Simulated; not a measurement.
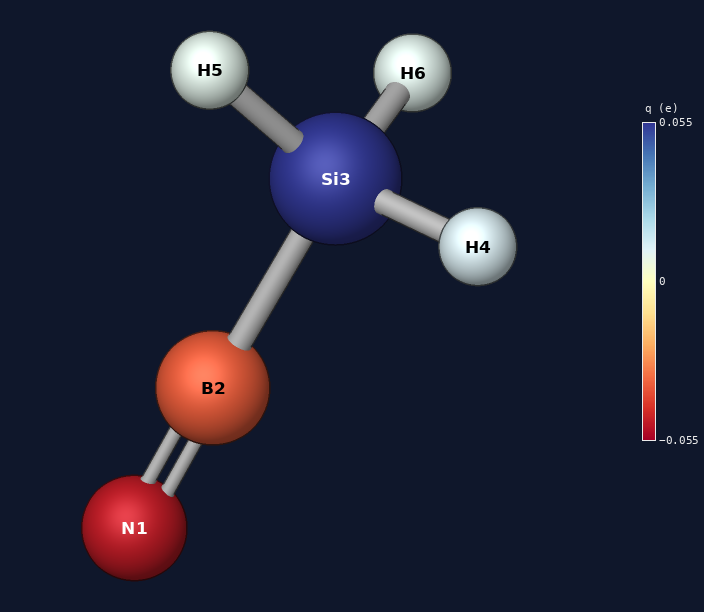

Atoms are coloured by their Mulliken charges. The species is neutral and a spin doublet. The geometry was computed by an optimisation with PBE0-D4/def2-TZVP. No frequency run is at hand to confirm it as a minimum. Level of theory: UKS PBE0-D4/def2-TZVP.

List the Mulliken charges.

```tsv
atom	value (e)
N1	−0.05
B2	−0.04
Si3	0.05
H4	0.01
H5	0.01
H6	0.01
```

Mulliken values depend strongly on the basis set and can even reverse the polarity of a bond.

Cost: the PBE0-D4/def2-TZVP relaxation behind this (6 atoms in its input) needed 96 s of wall time on 2 threads of Arm Neoverse V2. The host was shared, so the time is rough. The program was a development build.
